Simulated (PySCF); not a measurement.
# CH6GaN (SMILES [CH3][GaH][NH2]) at 3 levels

Aim: a comparison of 3 runs (MP2/x2c-SVPall, MP2/x2c-TZVPall, MP2/x2c-TZVPPall) of CH6GaN. 

The results are computed with PySCF 2.14.0.

## 1. Starting point

CH6GaN: 9 atoms, total charge 0, spin state singlet. SMILES: `[CH3][GaH][NH2]`. The coordinates come from a PBE0-D4/def2-TZVP relaxation.

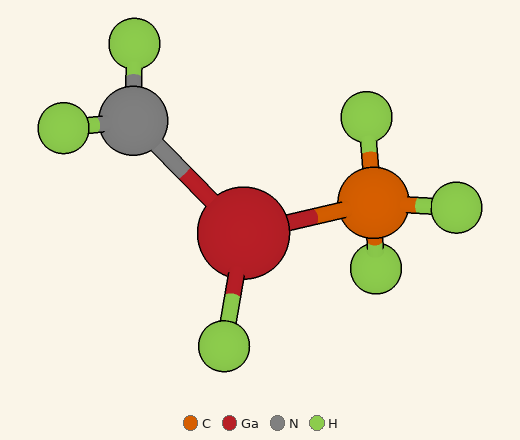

Viewed from a chosen angle; carbon orange, gallium red, nitrogen grey, hydrogen green.

## 2. The energy at MP2/x2c-SVPall (sfX2C) (run 1)

File input.py:

```python
from pyscf import gto, scf, mp

mol = gto.M(
    atom=[
    ('C', (-0.279100, 0.944700, -1.124800)),
    ('Ga', (0.513400, -0.531900, -0.104400)),
    ('N', (-0.068200, -0.807600, 1.596800)),
    ('H', (-0.756000, 0.568300, -2.033100)),
    ('H', (0.493400, 1.652200, -1.435600)),
    ('H', (-1.026300, 1.483500, -0.540100)),
    ('H', (1.617900, -1.521300, -0.608700)),
    ('H', (0.276500, -1.536600, 2.197700)),
    ('H', (-0.771600, -0.251300, 2.052200)),
],
    verbose=4,
    max_memory=1860,
    spin=0,
    basis='x2c-svpall',
)

mf = scf.RHF(mol)
mf = mf.x2c()
mf.conv_tol = 1e-10
mf.kernel()
if not mf.converged:
    mf = mf.newton().run(mf.mo_coeff, mf.mo_occ)

pt = mp.MP2(mf, frozen=11).run()
e_final = pt.e_tot
print('E = %.10f Eh' % e_final)
```

Run with:

```console
$ OMP_NUM_THREADS=1 python input.py
```

The program printed:

```text
PySCF version 2.14.0

[... 69 lines left out ...]
converged SCF energy = -2037.65753432097
[... 1 line left out ...]
******** <class 'pyscf.mp.mp2.RMP2'> ********
nocc = 14, nmo = 79
frozen orbitals 11
E(RMP2) = -2038.20356070147  E_corr = -0.546026380497887
E(SCS-RMP2) = -2038.18768617286  E_corr = -0.530151851886606
E_corr(same-spin) = -0.144322851589452
E_corr(oppo-spin) = -0.401703528908435
E = -2038.2035607015 Eh
```

It took 2.7 s on 1 thread of Arm Neoverse V1, shared host; peak memory 0.22 GiB.

## 3. A single-point energy at MP2/x2c-TZVPall (sfX2C) (run 2)

File input.py:

```python
from pyscf import gto, scf, mp

system = gto.M(
    atom=[
    ('C', (-0.279100, 0.944700, -1.124800)),
    ('Ga', (0.513400, -0.531900, -0.104400)),
    ('N', (-0.068200, -0.807600, 1.596800)),
    ('H', (-0.756000, 0.568300, -2.033100)),
    ('H', (0.493400, 1.652200, -1.435600)),
    ('H', (-1.026300, 1.483500, -0.540100)),
    ('H', (1.617900, -1.521300, -0.608700)),
    ('H', (0.276500, -1.536600, 2.197700)),
    ('H', (-0.771600, -0.251300, 2.052200)),
],
    charge=0,
    basis='x2c-tzvpall',
    verbose=3,
    max_memory=1860,
    spin=0,
)

hf = scf.RHF(system)
hf = hf.x2c()
hf.conv_tol = 1e-10
hf.kernel()
if not hf.converged:
    hf = hf.newton().run(hf.mo_coeff, hf.mo_occ)

pt = mp.MP2(hf, frozen=11).run()
energy = pt.e_tot
print('E = %.10f Eh' % energy)
```

Run with:

```console
$ OMP_NUM_THREADS=1 python input.py
```

The program printed:

```text
converged SCF energy = -2038.10704017462
E(RMP2) = -2038.7357428602  E_corr = -0.628702685579779
E(SCS-RMP2) = -2038.72046862427  E_corr = -0.61342844965255
E = -2038.7357428602 Eh
```

Wall time 13 s (1 thread of Arm Neoverse V1, shared host); peak memory 0.71 GiB.

## 4. The energy at MP2/x2c-TZVPPall (sfX2C) (run 3)

File job.py:

```python
from pyscf import gto, scf, mp

system = gto.M(
    atom='''
C     -0.279100     0.944700    -1.124800
Ga     0.513400    -0.531900    -0.104400
N     -0.068200    -0.807600     1.596800
H     -0.756000     0.568300    -2.033100
H      0.493400     1.652200    -1.435600
H     -1.026300     1.483500    -0.540100
H      1.617900    -1.521300    -0.608700
H      0.276500    -1.536600     2.197700
H     -0.771600    -0.251300     2.052200
''',
    max_memory=1860,
    basis='x2c-tzvppall',
    verbose=3,
    spin=0,
)

hf = scf.RHF(system)
hf = hf.x2c()
hf.conv_tol = 1e-10
hf.kernel()
if not hf.converged:
    hf = hf.newton().run(hf.mo_coeff, hf.mo_occ)

pt = mp.MP2(hf, frozen=11).run()
energy = pt.e_tot
print('E(%s) = %.9f' % ('MP2', energy))
```

Run with:

```console
$ OMP_NUM_THREADS=1 python job.py
```

The program printed:

```text
converged SCF energy = -2038.11022596307
E(RMP2) = -2038.75699057605  E_corr = -0.646764612978716
E(SCS-RMP2) = -2038.74372356816  E_corr = -0.633497605096504
E(MP2) = -2038.756990576
```

Run time: 64 s. Hardware: 1 thread of Arm Neoverse V1, shared host; peak memory 2.6 GiB.

## 5. Overview of the runs

| run | level | energy (Eh) | dipole moment (D) of the reference | HOMO energy (eV) | LUMO energy (eV) | wall time |
| --- | --- | --- | --- | --- | --- | --- |
| 1 | MP2/x2c-SVPall (sfX2C) | -2038.203561 | 0.75 | -10.43 | 2.72 | 2.7 s |
| 2 | MP2/x2c-TZVPall (sfX2C) | -2038.735743 | 0.63 | -10.49 | 2.49 | 13 s |
| 3 | MP2/x2c-TZVPPall (sfX2C) | -2038.756991 | 0.62 | -10.49 | 2.49 | 64 s |

## 6. Outcome

| quantity | value |
| --- | --- |
| run 3: total energy | -2038.75699 Eh |
| run 3: dipole moment (Hartree–Fock density) | 0.62 D |
| run 3: HOMO energy (Hartree–Fock orbitals) | -10.49 eV |
| run 3: LUMO energy (Hartree–Fock orbitals) | 2.49 eV |
| run 3: HOMO–LUMO gap (Hartree–Fock orbitals) | 12.98 eV |
| run 3: correlation energy (11 core orbitals frozen) | -646.8 mEh |

Over the runs the total energy spans 15.060 eV. All runs together took 80 s, the longest 64 s.
